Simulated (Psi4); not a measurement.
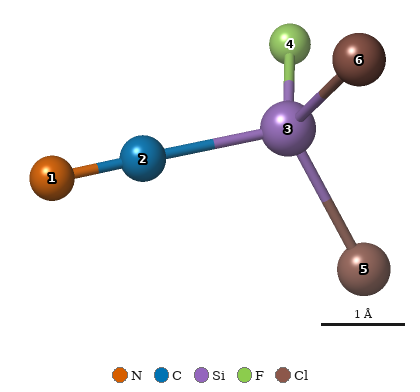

Figure 1. The input geometry (ball-and-stick view, seen at a tilt; atoms are numbered from 1 in the order of the input). Bond lengths as drawn: Cl–Si 2.01 Å, C–N 1.15 Å, C–Si 1.83 Å and F–Si 1.57 Å.

**CCl2FNSi: energy and gradient calculation**

System: CCl2FNSi.
Method: HSE06/cc-pVDZ, RKS (Psi4 1.11).

The run did not end well. The geometry comes from this level: PBE0-D4/def2-TZVP.

## Log
```
gradient() will perform analytic gradient computation.

   => Loading Basis Set <=

    Name: CC-PVDZ
    Role: ORBITAL
    Keyword: BASIS

         ---------------------------------------------------------
                                   SCF
                              RKS Reference
                        1 Threads,   2098 MiB Core
         ---------------------------------------------------------

  ==> Geometry <==

    Molecular point group: c1
    Full point group: C1

    Geometry (in Angstrom), charge = 0, multiplicity = 1:

       Center              X                  Y                   Z               Mass
    ------------   -----------------  -----------------  -----------------  -----------------
         N            1.752600000000    -1.361000000000     1.114200000000    14.003074004430
         C            0.923100000000    -0.763300000000     0.585900000000    12.000000000000
         SI          -0.381900000000     0.210300000000    -0.249400000000    27.976926534650
         F           -1.471500000000    -0.801900000000    -0.758800000000    18.998403162730
         CL           0.422900000000     1.177100000000    -1.812500000000    34.968852682000
         CL          -1.203100000000     1.474700000000     1.074300000000    34.968852682000

  Running in c1 symmetry.

  Rotational constants: A =      0.06058  B =      0.05233  C =      0.03913 [cm^-1]
  Rotational constants: A =   1816.10855  B =   1568.82851  C =   1173.00665 [MHz]
  Nuclear repulsion =  414.637220120483050

  Charge       = 0
  Multiplicity = 1
  Electrons    = 70
  Nalpha       = 35
  Nbeta        = 35

  ==> Algorithm <==

  SCF Algorithm Type is PK.
  DIIS enabled.
  MOM disabled.
  Fractional occupation disabled.
  Guess Type is SAD.
  Energy threshold   = 1.00e-09
  Density threshold  = 1.00e-08
  Integral threshold = 1.00e-12

  ==> Primary Basis <==

  Basis Set: CC-PVDZ
    Blend: CC-PVDZ
    Number of shells: 42
    Number of basis functions: 96
    Number of Cartesian functions: 102
    Spherical Harmonics?: true
    Max angular momentum: 2

  ==> DFT Potential <==

   => LibXC <=

    Version 7.1.2

   => Composite Functional: HSE06 <=

    HSE06 Hyb-GGA Exchange-Correlation Functional

    Deriv               =              1
    GGA                 =           TRUE
    Meta                =          FALSE

    Exchange Hybrid     =           TRUE
    MP2 Hybrid          =          FALSE

   => Exchange Functionals <=

    1.0000   short-range part of the PBE (default w=0 gives PBEh) [omega = 0.1100]
    -0.2500   short-range part of the PBE (default w=0 gives PBEh) [omega = 0.1100]

   => Exact (HF) Exchange <=

    -0.2500            HF,LR [omega = 0.1100]
    0.2500               HF

   => Correlation Functionals <=

    1.0000   Perdew, Burke & Ernzerhof

   => LibXC Density Thresholds  <==

    XC_HYB_GGA_XC_HSE06:  1.00E-15

   => Molecular Quadrature <=

    Radial Scheme          =       TREUTLER
    Pruning Scheme         =           NONE
    Nuclear Scheme         =       TREUTLER

    Blocking Scheme        =         OCTREE
    BS radius alpha        =              1
    Pruning alpha          =              1
    Radial Points          =             99
    Spherical Points       =            590
    Total Points           =         328516
    Total Blocks           =           2445
    Max Points             =            256
    Max Functions          =             96
    Weights Tolerance      =       1.00E-15

  ==> Integral Setup <==

  Using in-core PK algorithm.
   Calculation information:
      Number of atoms:                   6
      Number of AO shells:              42
      Number of primitives:            216
      Number of atomic orbitals:       102
      Number of basis functions:        96

      Integral cutoff                 1.00e-12
      Number of threads:                 1

  Performing in-core PK
  Using 32524488 doubles for integral storage.
  We computed 364174 shell quartets total.
  Whereas there are 408156 unique shell quartets.

  Computing range-separated integrals for PK
  We computed 364174 wK shell quartets total.
  Whereas there are 408156 wK unique shell quartets.

  ==> DiskJK: Disk-Based J/K Matrices <==

    J tasked:                  Yes
    K tasked:                  Yes
    wK tasked:                 Yes
    Omega:               1.100E-01
    Memory [MiB]:              850
    Schwarz Cutoff:          1E-12

  Cached 100.0% of DFT collocation blocks in 0.706 [GiB].

  Minimum eigenvalue in the overlap matrix is 6.0810506799E-03.
  Reciprocal condition number of the overlap matrix is 1.6437888821E-03.
    Using symmetric orthogonalization.

  ==> Pre-Iterations <==

  SCF Guess: Superposition of Atomic Densities via on-the-fly atomic UHF (no occupation information).

   -------------------------
    Irrep   Nso     Nmo
   -------------------------
     A         96      96
   -------------------------
    Total      96      96
   -------------------------

  ==> Iterations <==

                        Total Energy        Delta E     RMS |[F,P]|

   @RKS iter SAD: -1401.87352688446322   -1.40187e+03   0.00000e+00
   @RKS iter   1: -1402.05564754271063   -1.82121e-01   5.60955e-03 ADIIS/DIIS
   @RKS iter   2: -1401.90100602054872    1.54642e-01   8.35914e-03 ADIIS/DIIS
   @RKS iter   3: -1402.15527581812671   -2.54270e-01   2.96149e-03 ADIIS/DIIS
   @RKS iter   4: -1402.19271974777666   -3.74439e-02   6.58438e-04 ADIIS/DIIS
   @RKS iter   5: -1402.19410844242907   -1.38869e-03   2.11821e-04 ADIIS/DIIS
   @RKS iter   6: -1402.19426595372852   -1.57511e-04   4.10460e-05 DIIS
   @RKS iter   7: -1402.19427385653921   -7.90281e-06   9.98424e-06 DIIS
   @RKS iter   8: -1402.19427428424024   -4.27701e-07   1.74349e-06 DIIS
   @RKS iter   9: -1402.19427429377288   -9.53264e-09   3.12931e-07 DIIS
   @RKS iter  10: -1402.19427429425582   -4.82942e-10   8.13118e-08 DIIS
   @RKS iter  11: -1402.19427429428879   -3.29692e-11   1.60045e-08 DIIS
   @RKS iter  12: -1402.19427429429106   -2.27374e-12   2.17121e-09 DIIS
  Energy and wave function converged.

  ==> Post-Iterations <==

   Electrons on quadrature grid:
      Ntotal   =   69.9999999775 ; deviation = -2.251e-08

    Orbital Energies [Eh]
    ---------------------

    Doubly Occupied:

       1A   -101.746032     2A   -101.746016     3A    -66.422901
       4A    -24.812490     5A    -14.421078     6A    -10.273370
       7A     -9.558419     8A     -9.558385     9A     -7.288892
      10A     -7.288874    11A     -7.282443    12A     -7.282424
      13A     -7.282359    14A     -7.282340    15A     -5.474864
      16A     -3.810385    17A     -3.809405    18A     -3.807979
      19A     -1.261636    20A     -0.949785    21A     -0.900679
      22A     -0.874552    23A     -0.635391    24A     -0.546792
      25A     -0.505746    26A     -0.503780    27A     -0.459824
      28A     -0.438200    29A     -0.398232    30A     -0.390924
      31A     -0.384163    32A     -0.377643    33A     -0.365675
      34A     -0.362837    35A     -0.355899

    Virtual:

      36A     -0.059842    37A     -0.053011    38A     -0.011449
      39A      0.064906    40A      0.087323    41A      0.114081
      42A      0.130496    43A      0.203954    44A      0.211819
      45A      0.277979    46A      0.315520    47A      0.339419
      48A      0.345534    49A      0.404250    50A      0.461312
      51A      0.478523    52A      0.489980    53A      0.535190
      54A      0.553022    55A      0.565914    56A      0.592460
      57A      0.604263    58A      0.619153    59A      0.655769
      60A      0.656228    61A      0.680484    62A      0.700866
      63A      0.707272    64A      0.731199    65A      0.745574
      66A      0.799919    67A      0.823894    68A      0.835814
      69A      0.842600    70A      0.845431    71A      0.863349
      72A      0.922301    73A      0.948819    74A      1.094503
      75A      1.096556    76A      1.122214    77A      1.220352
      78A      1.229212    79A      1.276662    80A      1.319912
      81A      1.376521    82A      1.406156    83A      1.407352
      84A      1.540824    85A      1.861148    86A      1.861589
      87A      2.253768    88A      2.412381    89A      2.413756
      90A      2.478341    91A      2.824384    92A      3.520280
      93A      3.521520    94A      3.584470    95A      3.600658
      96A      3.826490

    Final Occupation by Irrep:
              A
    DOCC [    35 ]
    NA   [    35 ]
    NB   [    35 ]

  @RKS Final Energy: -1402.19427429429106

   => Energetics <=

    Nuclear Repulsion Energy =            414.6372201204830503
    One-Electron Energy =               -2761.3155834374792903
    Two-Electron Energy =                1020.9750855099953242
    DFT Exchange-Correlation Energy =     -76.4909964872902179
    Empirical Dispersion Energy =           0.0000000000000000
    VV10 Nonlocal Energy =                  0.0000000000000000
    Total Energy =                      -1402.1942742942910627

Computation Completed

Properties will be evaluated at   0.000000,   0.000000,   0.000000 [a0]

Properties computed using the SCF density matrix

 Multipole Moments:

 ------------------------------------------------------------------------------------
     Multipole            Electronic (a.u.)      Nuclear  (a.u.)        Total (a.u.)
 ------------------------------------------------------------------------------------

 L = 1.  Multiply by 2.5417464519 to convert [e a0] to [Debye]
 Dipole X            :         26.1076153          -26.5444160           -0.4368007
 Dipole Y            :        -49.8596425           50.4573883            0.5977458
 Dipole Z            :         21.5294232          -21.8365413           -0.3071181
 Magnitude           :                                                    0.8015088

 ------------------------------------------------------------------------------------

	total time  =        104 seconds =       1.73 minutes

         ------------------------------------------------------------
                                   SCF GRAD
         ------------------------------------------------------------

  ==> Geometry <==

    Molecular point group: c1
    Full point group: C1

    Geometry (in Angstrom), charge = 0, multiplicity = 1:

       Center              X                  Y                   Z               Mass
    ------------   -----------------  -----------------  -----------------  -----------------
         N            1.752600000000    -1.361000000000     1.114200000000    14.003074004430
         C            0.923100000000    -0.763300000000     0.585900000000    12.000000000000
         SI          -0.381900000000     0.210300000000    -0.249400000000    27.976926534650
         F           -1.471500000000    -0.801900000000    -0.758800000000    18.998403162730
         CL           0.422900000000     1.177100000000    -1.812500000000    34.968852682000
         CL          -1.203100000000     1.474700000000     1.074300000000    34.968852682000

  Nuclear repulsion =  414.637220120483050

  ==> Basis Set <==

  Basis Set: CC-PVDZ
    Blend: CC-PVDZ
    Number of shells: 42
    Number of basis functions: 96
    Number of Cartesian functions: 102
    Spherical Harmonics?: true
    Max angular momentum: 2

  ==> DirectJKGrad: Integral-Direct SCF Gradients <==

    Gradient:                    1
    J tasked:                  Yes
    K tasked:                  Yes
    wK tasked:                 Yes
    Omega:               1.100E-01
    Integrals threads:           1
    Schwarz Cutoff:          1E-12
```

This output came from the following input.

## Input file (ccl2fnsi.py)
```python
import psi4

psi4.set_memory('2200 MB')
psi4.set_num_threads(1)
psi4.core.set_output_file('output.dat', False)

with open('ccl2fnsi.xyz') as f:
    atoms = ''.join(f.readlines()[2:])
m = psi4.geometry('0 1\n' + atoms + 'symmetry c1\nno_reorient\nno_com')

psi4.set_options({
    'basis': 'cc-pVDZ',
    'puream': True,
    'e_convergence': 1e-09,
    'd_convergence': 1e-08,
    'scf_type': 'pk',
    'dft_radial_points': 99,
    'dft_spherical_points': 590,
})

energy_value = psi4.gradient("HSE06")
print('gradient / Eh bohr^-1')
print(energy_value.np.round(6))
```

## File ccl2fnsi.xyz
```
6
CCl2FNSi
N      1.752600    -1.361000     1.114200
C      0.923100    -0.763300     0.585900
Si    -0.381900     0.210300    -0.249400
F     -1.471500    -0.801900    -0.758800
Cl     0.422900     1.177100    -1.812500
Cl    -1.203100     1.474700     1.074300
```

Run as:
```bash
python ccl2fnsi.py
```

## Outcome

| quantity | value |
| --- | --- |
| outcome | stopped at the time limit |
| hardware | 1 thread of Intel Xeon @ 2.50GHz (Skylake/Cascade Lake), 32 GiB of memory available, shared host |
| wall time | 3.3 min |
| peak memory | 1.3 GiB |

## Diagnosis

The run was cut off by its time limit, so the output is incomplete.
